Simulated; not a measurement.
# Dielectric response of HfO2 (110) films, part 2 of 4

Wanted: ε of fluorite HfO2 (110) by finite fields on slabs, and the band edges against the vacuum where run.

Plane-wave DFT, PBEsol, built-in PAW.

So far, gap on the k-mesh (eV): step 2 (relaxing the slab, 12 atoms, units 4) 3.33.

**3. Atoms held, 12 atoms, units 4, field 0.05 V/Å**

A sawtooth potential applies the field, turning back in the middle of the vacuum. With the dipole correction the typed value is the field outside the slab. The induced dipole is small, so the SCF threshold is tight.

input.yaml reads:

```yaml
crystal:
  lattice:
    - [3.59210245, 0.0, 0.0]
    - [0.0, 5.08, 0.0]
    - [0.0, 0.0, 23.3881536726]
  atoms:
    - { symbol: Hf, position: [0.5, 0.5, 0.3976524123] }
    - { symbol: O, position: [0.0, 0.7375835365, 0.3839038649] }
    - { symbol: O, position: [0.0, 0.2624164635, 0.3839038649] }
    - { symbol: Hf, position: [0.0, 0.0, 0.4499606251] }
    - { symbol: O, position: [0.5, 0.243258767, 0.4621673615] }
    - { symbol: O, position: [0.5, 0.756741233, 0.4621673615] }
    - { symbol: Hf, position: [0.5, 0.5, 0.5500393744] }
    - { symbol: O, position: [0.0, 0.7432587658, 0.5378326388] }
    - { symbol: O, position: [0.0, 0.2567412342, 0.5378326388] }
    - { symbol: Hf, position: [0.0, 0.0, 0.6023475876] }
    - { symbol: O, position: [0.5, 0.2375835377, 0.6160961351] }
    - { symbol: O, position: [0.5, 0.7624164623, 0.6160961351] }
kpoints:
  mp_grid: { grid: [8, 6, 1] }
hamiltonian:
  xc: pbesol
scf:
  occupations: { method: fixed }
  convergence: { dr2_threshold: 1.0e-10 }
efield:
  axis: 3
  dipole_correction: true
  ramp_position: 0.97
  ramp_width: 0.06
  amplitude: 0.05
output:
  write_potential: true
  write_density: true
  volumetric_format: npy
```

Started as:

```sh
$ dft run input.yaml --threads 4 --pin off --max-ram 12288MiB --backend cpu --events-out ev --progress --plain --runs-dir out
```

Numbers of over 12 decimals in the logs are rounded to 6 here.

Log:

```text
[...]
Crystal: 12 atoms, lattice volume = 426.784 Å³
Basis set: ecut = 420 eV, 8287 PW (Γ)
Bands: 92, of which v1, the nominal top of the filled ones, is band 76 counted from 1 (75 counted from 0)
Symmetry: 4 space group operations
k-points: 20 of 48
[...]
SCF iter   1: F=—  HF=-66913.541161 eV  |F-HF|=—  |Δ(HF+E_count)|=         —  Δρ=1.07e-1  dr2=5.61e1  ethr=3.10e-3  p=0.039 e·Å  D=1.67e-2 V/Å  ΔV_dip=-0.39 eV  dr2_dipole=2.60e-4  V_vac-E_F(+/−)=11.78/11.10 eV  ⟨swp⟩=4.2  Hψ=5964  notcnv=0  defer=242
[...]
SCF iter  15: F=-66897.213588 eV  HF=-66897.213588 eV  |F-HF|=2.47e-10  |Δ(HF+E_count)|=  8.73e-11  Δρ=9.78e-8  dr2=3.03e-11  ethr=1.00e-12  p=0.031 e·Å  D=1.32e-2 V/Å  ΔV_dip=-0.31 eV  dr2_dipole=3.01e-15  V_vac-E_F(+/−)=5.66/4.90 eV  ⟨swp⟩=14.9  Hψ=9111  notcnv=0
SCF 1 converged in 15 iterations: F = -66897.213588 eV  dr2 = 3.03e-11
[...]
SCF converged after 15 iterations
[...]
Free energy (F): -66897.213588 eV
[...]
Internal energy: -66897.213588 eV  (E = F + TS)
E sigma→0 (E₀):  -66897.213588 eV
Fermi energy:    1.217813 eV
Dipole field:    D = 0.013171 V/Å  (p = 0.031064 e·Å, saw-weighted, corrected)
Work function:   not extracted (applied field tilts the vacuum); planar V_es + V_field profile in the machine report
[...]
--- Band table (eV; the first three rows and the last of 20) ---
  k-point 0: bands = [... 72 lower, 0.0069, 0.0623, 1.1354, 1.2178, 4.7733, 4.8692, 4.9392, 5.0376, ... 12 higher]
  k-point 1: bands = [... 72 lower, -0.2107, -0.1006, 0.7524, 0.8141, 4.9156, 5.0159, 5.0783, 5.1254, ... 12 higher]
  k-point 2: bands = [... 72 lower, -0.2303, -0.1149, -0.0542, -0.0079, 5.1997, 5.2916, 5.4181, 5.5004, ... 12 higher]
  k-point 19: bands = [... 72 lower, -0.1213, -0.0841, 0.1134, 0.1426, 5.5233, 5.5904, 5.7274, 5.7558, ... 12 higher]
```

It took 41 s on 4 threads of Arm Neoverse V1, shared host; peak memory 1.5 GiB.

Numbers from this step:

| Item | Value |
| --- | --- |
| gap on the k-mesh | 3.318 eV |
| dipole along the normal | 0.03106 e·Å |

The dipole is 0.0311 e·Å, and the gap on the mesh 3.318 eV.

**4. Atoms held, 12 atoms, units 4, field -0.05 V/Å**

input.yaml, as its differences from that of step 3:

```diff
@@ -30,3 +30,3 @@
   ramp_width: 0.06
-  amplitude: 0.05
+  amplitude: -0.05
 output:
```

Log:

```text
[...]
Crystal: 12 atoms, lattice volume = 426.784 Å³
Basis set: ecut = 420 eV, 8287 PW (Γ)
Bands: 92, of which v1, the nominal top of the filled ones, is band 76 counted from 1 (75 counted from 0)
Symmetry: 4 space group operations
k-points: 20 of 48
[...]
k-point 0: bands = [... 72 lower, 0.0069, 0.0623, 1.1354, 1.2178, 4.7734, 4.8691, 4.9392, 5.0376, ... 12 higher]
  k-point 1: bands = [... 72 lower, -0.2107, -0.1006, 0.7524, 0.8141, 4.9157, 5.0157, 5.0783, 5.1254, ... 12 higher]
  k-point 2: bands = [... 72 lower, -0.2303, -0.1149, -0.0542, -0.0079, 5.1998, 5.2915, 5.4181, 5.5004, ... 12 higher]
  k-point 19: bands = [... 72 lower, -0.1213, -0.0841, 0.1134, 0.1426, 5.5233, 5.5904, 5.7274, 5.7558, ... 12 higher]
[key lines of the parts left out:]
SCF converged after 15 iterations
Free energy (F): -66897.213588 eV
Fermi energy:    1.217806 eV
Dipole field:    D = -0.013169 V/Å  (p = -0.031060 e·Å, saw-weighted, corrected)
```

The job ended after 41 s (4 threads; peak memory 1.5 GiB).

The dipole is -0.0311 e·Å, and the gap on the mesh 3.318 eV.

**5. Response with the atoms held, 12 atoms, units 4**

This step: plane-wave DFT, PBEsol, built-in PAW; response to a field along the normal, atoms held.

The two fields give this film's response with the atoms held: the electronic part.

This step gave:

```
equivalent conductor thickness p/(ε₀AE) : 6.160 Å
distance between the outer atoms        : 5.431 Å
thickness                               : 7.184 Å
```

Local field over the applied field, running mean. From the potentials at -0.05 and 0.05 V/Å; running mean over 1.796 Å, taken twice. The local field over applied field by z:

```
z (Å)  local field over applied field
    6                           0.981
    8                           0.578
   10                           0.159
   12                           0.239
   14                           0.192
   16                           0.778
   18                           0.995
```

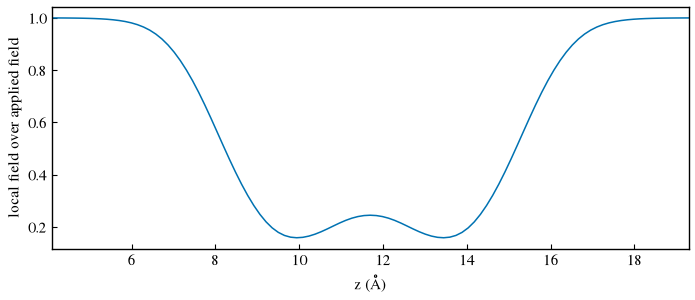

Local field over applied field, plotted against z.

The induced electron density oscillates, so the rows of the table below give means over windows of 1.9 Å about each position, cut where the curve ends. Its maxima inside the range that stand out by 2 % of the span (Å: e/Å³ per V/Å): 8.2: 0.00362, 9.1: 0.00153, 10.2: 5.9e-4, 11.0: -0.0011, 12.1: 0.00138, 12.6: 0.00126, 13.7: 9.1e-4, 14.6: -0.00114. Its minima: 8.8: 0.00114, 9.6: -9.0e-4, 10.8: -0.00126, 11.3: -0.00138, 12.4: 0.0011, 13.2: -5.9e-4, 14.3: -0.00153, 15.2: -0.00362.

Electrons, planar mean, per unit field. The induced electron density by z; means over each step:

```
z (Å)  induced electron density (e/Å³ per V/Å)
 5.04                                   1.6e-5
 6.94                                   9.2e-4
 8.84                                  0.00155
10.74                                  -5.8e-4
12.64                                   5.8e-4
14.54                                 -0.00155
16.44                                  -9.3e-4
18.34                                  -1.7e-5
```

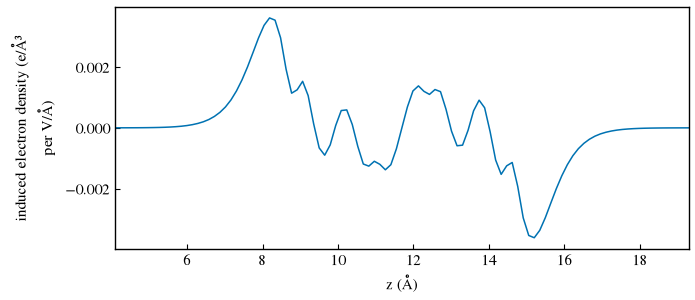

Induced electron density against z.

By hand: between -0.05 and 0.05 V/Å the dipole changes by 0.06212 e·Å, a slope of 0.6212 e·Å²/V. A perfect conductor of thickness t has p = ε₀AEt, so t = 180.95 × 0.6212 / 18.248 = 6.16 Å (e/ε₀ = 180.95 V·Å, A in Å²).

The induced dipole is that of a conductor 6.16 Å thick.

**6. Field on, atoms free, 12 atoms, field 0.05 V/Å**

This step: plane-wave DFT, PBEsol, built-in PAW.

Now the atoms may follow the field. A weak field makes forces of meV/Å to tens of meV/Å, so the force tolerance is set well below the usual one.

input.yaml, as its differences from that of step 4:

```diff
@@ -30,3 +30,6 @@
   ramp_width: 0.06
-  amplitude: -0.05
+  amplitude: 0.05
+relax:
+  f_tol: 0.0006
+  max_steps: 70
 output:
```

Log:

```text
[...]
Crystal: 12 atoms, lattice volume = 426.784 Å³
Basis set: ecut = 420 eV, 8287 PW (Γ), exchange–correlation on 50×72×320 points (8 copies of the dense FFT grid, shifted against one another)
Bands: 92, of which v1, the nominal top of the filled ones, is band 76 counted from 1 (75 counted from 0)
Symmetry: 4 space group operations
k-points: 20 of 48
[...]
SCF iter   1: F=—  HF=-66913.539734 eV  |F-HF|=—  |Δ(HF+E_count)|=         —  Δρ=1.07e-1  dr2=5.61e1  ethr=3.10e-3  p=0.039 e·Å  D=1.67e-2 V/Å  ΔV_dip=-0.39 eV  dr2_dipole=2.63e-4  V_vac-E_F(+/−)=11.78/11.10 eV  ⟨swp⟩=4.5  Hψ=5833  notcnv=0  defer=247
[...]
SCF iter  15: F=-66897.213388 eV  HF=-66897.213388 eV  |F-HF|=2.18e-10  |Δ(HF+E_count)|=  2.91e-11  Δρ=9.94e-8  dr2=3.31e-11  ethr=1.00e-12  p=0.031 e·Å  D=1.32e-2 V/Å  ΔV_dip=-0.31 eV  dr2_dipole=1.22e-14  V_vac-E_F(+/−)=5.66/4.90 eV  ⟨swp⟩=7.5  Hψ=10623  notcnv=0
SCF 1 converged in 15 iterations: F = -66897.213388 eV  dr2 = 3.31e-11
[...]
relax step   1: F+E_penalty+E_count = -66897.21338781 eV  Δ(F+E_penalty+E_count) = +0.000e0 eV  max|allowed force component| = 4.896e-2 eV/Å  Δτ_max = 0.0000 Å  (15 SCF iters, accepted)
[...]
SCF iter   9: F=-66897.213496 eV  HF=-66897.213496 eV  |F-HF|=2.04e-10  |Δ(HF+E_count)|=  2.91e-10  Δρ=8.01e-8  dr2=2.10e-11  ethr=1.00e-12  p=0.037 e·Å  D=1.57e-2 V/Å  ΔV_dip=-0.37 eV  dr2_dipole=2.24e-13  V_vac-E_F(+/−)=5.64/4.93 eV  ⟨swp⟩=8.0  Hψ=10927  notcnv=0
SCF 2 converged in 9 iterations: F = -66897.213496 eV  dr2 = 2.10e-11
relax step   2: F+E_penalty+E_count = -66897.21349603 eV  Δ(F+E_penalty+E_count) = -1.082e-4 eV  max|allowed force component| = 1.288e-2 eV/Å  Δτ_max = 0.0013 Å  (9 SCF iters, accepted)
SCF iter   1: F=—  HF=-66897.213744 eV  |F-HF|=—  |Δ(HF+E_count)|=         —  Δρ=3.50e-5  dr2=1.20e-5  ethr=2.16e-7  p=0.037 e·Å  D=1.57e-2 V/Å  ΔV_dip=-0.37 eV  dr2_dipole=2.98e-6  V_vac-E_F(+/−)=5.64/4.93 eV  ⟨swp⟩=2.0  Hψ=2437  notcnv=0  defer=226
[...]
SCF iter   7: F=-66897.213508 eV  HF=-66897.213508 eV  |F-HF|=1.16e-10  |Δ(HF+E_count)|=  3.35e-10  Δρ=1.76e-7  dr2=8.76e-11  ethr=1.00e-12  p=0.036 e·Å  D=1.52e-2 V/Å  ΔV_dip=-0.36 eV  dr2_dipole=2.09e-12  V_vac-E_F(+/−)=5.64/4.93 eV  ⟨swp⟩=8.3  Hψ=11582  notcnv=0
SCF 3 converged in 7 iterations: F = -66897.213508 eV  dr2 = 8.76e-11
relax step   3: F+E_penalty+E_count = -66897.21350832 eV  Δ(F+E_penalty+E_count) = -1.229e-5 eV  max|allowed force component| = 1.400e-3 eV/Å  Δτ_max = 0.0004 Å  (7 SCF iters, accepted)
[...]
relax step   4: F+E_penalty+E_count = -66897.21350854 eV  Δ(F+E_penalty+E_count) = -2.192e-7 eV  max|allowed force component| = 8.776e-4 eV/Å  Δτ_max = 0.0000 Å  (5 SCF iters, accepted)
SCF iter   1: F=—  HF=-66897.213509 eV  |F-HF|=—  |Δ(HF+E_count)|=         —  Δρ=1.48e-6  dr2=9.02e-9  ethr=1.85e-10  p=0.036 e·Å  D=1.52e-2 V/Å  ΔV_dip=-0.36 eV  dr2_dipole=6.55e-10  V_vac-E_F(+/−)=5.64/4.93 eV  ⟨swp⟩=3.0  Hψ=4734  notcnv=0  defer=225
[...]
SCF iter   4: F=-66897.213509 eV  HF=-66897.213509 eV  |F-HF|=2.91e-11  |Δ(HF+E_count)|=  1.46e-11  Δρ=1.20e-7  dr2=4.47e-11  ethr=1.00e-12  p=0.036 e·Å  D=1.52e-2 V/Å  ΔV_dip=-0.36 eV  dr2_dipole=1.48e-12  V_vac-E_F(+/−)=5.64/4.93 eV  ⟨swp⟩=7.5  Hψ=10691  notcnv=0
SCF 5 converged in 4 iterations: F = -66897.213509 eV  dr2 = 4.47e-11
relax step   5: F+E_penalty+E_count = -66897.21350857 eV  Δ(F+E_penalty+E_count) = -3.283e-8 eV  max|allowed force component| = 3.320e-4 eV/Å  Δτ_max = 0.0000 Å  (4 SCF iters, accepted)
NSCF: frozen V_eff on 20 k-points
the band table was solved once a step of the walk had ended and its energy, with any forces and stress, was formed, with the checks that follow a solve (10415 applications of the Hamiltonian). They found nothing against the state; the energy, forces and stress were not computed again (output.eigenvalues in the input reference)
[...]
SCF converged after 4 iterations
[...]
Free energy (F): -66897.213509 eV
[...]
Internal energy: -66897.213509 eV  (E = F + TS)
E sigma→0 (E₀):  -66897.213509 eV
Fermi energy:    1.210570 eV
Dipole field:    D = 0.015213 V/Å  (p = 0.035880 e·Å, saw-weighted, corrected)
Work function:   not extracted (applied field tilts the vacuum); planar V_es + V_field profile in the machine report
[...]
--- Forces (eV/Å), atoms counted from 1 ---
  atom   1  Hf     0.00000000    -0.00000000    -0.00018728
  atom   2  O      0.00000000    -0.00008641    -0.00006149
  atom   3  O      0.00000000     0.00008641    -0.00006149
  atom   4  Hf     0.00000000     0.00000000     0.00033250
  atom   5  O      0.00000000     0.00000642     0.00003829
  atom   6  O      0.00000000    -0.00000642     0.00003829
  atom   7  Hf     0.00000000     0.00000000     0.00003193
  atom   8  O      0.00000000     0.00000662    -0.00005174
  atom   9  O      0.00000000    -0.00000662    -0.00005174
  atom  10  Hf     0.00000000    -0.00000000    -0.00001257
  atom  11  O      0.00000000     0.00003630    -0.00000419
  atom  12  O      0.00000000    -0.00003630    -0.00000419
  max |Σ_I F_I| component: 6.34e-6 eV/Å
--- Band table (eV; the first three rows and the last of 20) ---
  k-point 0: bands = [... 72 lower, 0.0093, 0.0601, 1.1432, 1.2106, 4.7909, 4.8529, 4.9423, 5.0350, ... 12 higher]
  k-point 1: bands = [... 72 lower, -0.2084, -0.1030, 0.7640, 0.8030, 4.9325, 5.0000, 5.0852, 5.1188, ... 12 higher]
  k-point 2: bands = [... 72 lower, -0.2273, -0.1169, -0.0416, -0.0209, 5.2184, 5.2736, 5.4216, 5.4971, ... 12 higher]
  k-point 19: bands = [... 72 lower, -0.1105, -0.0950, 0.1231, 0.1330, 5.5405, 5.5736, 5.7374, 5.7463, ... 12 higher]
--- Relaxed structure (5 steps of the walk, 5 accepted, 0 SCFs on fresh bases) ---
  F+E_penalty+E_count = -66897.21350857 eV   max|allowed force component| = 3.320e-4 eV/Å
  atoms:
    - { symbol: Hf, position: [0.5, 0.500000, 0.397686] }
    - { symbol: O, position: [0.0, 0.737608, 0.383880] }
    - { symbol: O, position: [0.0, 0.262392, 0.383880] }
    - { symbol: Hf, position: [0.0, 0, 0.450005] }
    - { symbol: O, position: [0.5, 0.243209, 0.462156] }
    - { symbol: O, position: [0.5, 0.756791, 0.462156] }
    - { symbol: Hf, position: [0.5, 0.500000, 0.550078] }
    - { symbol: O, position: [0.0, 0.743319, 0.537818] }
    - { symbol: O, position: [0.0, 0.256681, 0.537818] }
    - { symbol: Hf, position: [0.0, 0, 0.602385] }
    - { symbol: O, position: [0.5, 0.237564, 0.616069] }
    - { symbol: O, position: [0.5, 0.762436, 0.616069] }
```

It took 1.7 min on 4 threads; peak memory 1.3 GiB; 6.8 min of CPU time.

No atom moved by 0.005 Å in the relaxation.

This step gave:

```yaml
gap_on_the_k_mesh: 3.330 eV
dipole_along_the_normal: 0.03588 e·Å
```

The relaxation took 5 steps and lowered the energy by 1.2e-4 eV; the largest force on the free atoms ends at 3.3e-4 eV/Å.

The dipole is 0.0359 e·Å, and the gap on the mesh 3.330 eV.

**7. Relaxing in the field, 12 atoms, field -0.05 V/Å**

The opposite sign, again from the field-free geometry; the difference of the two cancels what relaxes without a field.

input.yaml, as its differences from that of step 6:

```diff
@@ -30,3 +30,3 @@
   ramp_width: 0.06
-  amplitude: 0.05
+  amplitude: -0.05
 relax:
```

Log:

```text
[...]
Crystal: 12 atoms, lattice volume = 426.784 Å³
Basis set: ecut = 420 eV, 8287 PW (Γ), exchange–correlation on 50×72×320 points (8 copies of the dense FFT grid, shifted against one another)
Bands: 92, of which v1, the nominal top of the filled ones, is band 76 counted from 1 (75 counted from 0)
Symmetry: 4 space group operations
k-points: 20 of 48
[...]
- { symbol: Hf, position: [0.0, 0, 0.449922] }
    - { symbol: O, position: [0.5, 0.243319, 0.462182] }
    - { symbol: O, position: [0.5, 0.756681, 0.462182] }
    - { symbol: Hf, position: [0.5, 0.500000, 0.549995] }
    - { symbol: O, position: [0.0, 0.743209, 0.537844] }
    - { symbol: O, position: [0.0, 0.256791, 0.537844] }
    - { symbol: Hf, position: [0.0, 0, 0.602314] }
    - { symbol: O, position: [0.5, 0.237608, 0.616120] }
    - { symbol: O, position: [0.5, 0.762392, 0.616120] }
[key lines of the parts left out:]
SCF converged after 4 iterations
Free energy (F): -66897.213509 eV
Fermi energy:    1.210570 eV
Dipole field:    D = -0.015213 V/Å  (p = -0.035880 e·Å, saw-weighted, corrected)
```

Wall time 1.8 min (4 threads); peak memory 1.3 GiB; 7 min of CPU time.

Hardly anything moved in the relaxation; the energy changed by under 0.2 meV an atom.

The relaxation took 5 steps and lowered the energy by 1.2e-4 eV; the largest force on the free atoms ends at 3.3e-4 eV/Å.

The dipole is -0.0359 e·Å, and the gap on the mesh 3.330 eV.

**8. Response with the atoms relaxed, 12 atoms, units 4**

This step: plane-wave DFT, PBEsol, built-in PAW; response to a field along the normal, atoms relaxed.

The two relaxed runs give the static response.

This step gave:

```
equivalent conductor thickness p/(ε₀AE) : 7.116 Å
distance between the outer atoms        : 5.430 Å
```

Local field over the applied field, running mean. From the potentials at -0.05 and 0.05 V/Å; running mean over 1.796 Å, taken twice. Table of local field over applied field by z:

```
z (Å)  local field over applied field
    5                           0.998
    6                           0.982
    7                           0.861
    8                           0.564
    9                           0.162
   10                         -0.0656
   11                          0.0909
   12                           0.171
   13                         -0.0285
   14                          0.0294
   15                           0.402
   16                           0.766
   17                           0.957
   18                           0.995
   19                           1.000
```

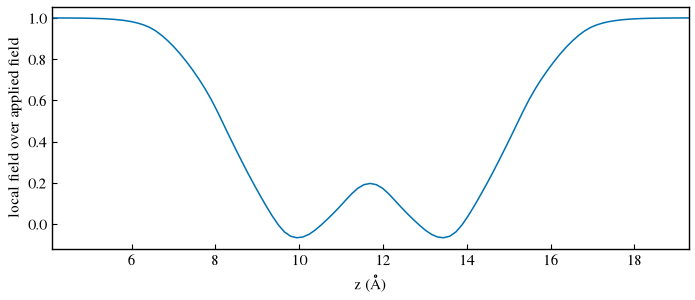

Local field over applied field against z.

The induced dipole is that of a conductor 7.12 Å thick.

(Continued in part 3 of 4.)

[Logs are printed without paths, hosts, clocks, repeated set-up lines and the standing remarks that a program may print on its own settings, such as how far it seeks lower states.]

[Hosts, paths, dates, database ids (printed as entryN), source tags and the programs' standing remarks are cut or masked in the printed files.]

[Maps of the electrostatic potential energy from the program leave out the sawtooth potential of an applied field or a dipole correction, so their vacuum need not be flat; planar profiles and work functions include it.]
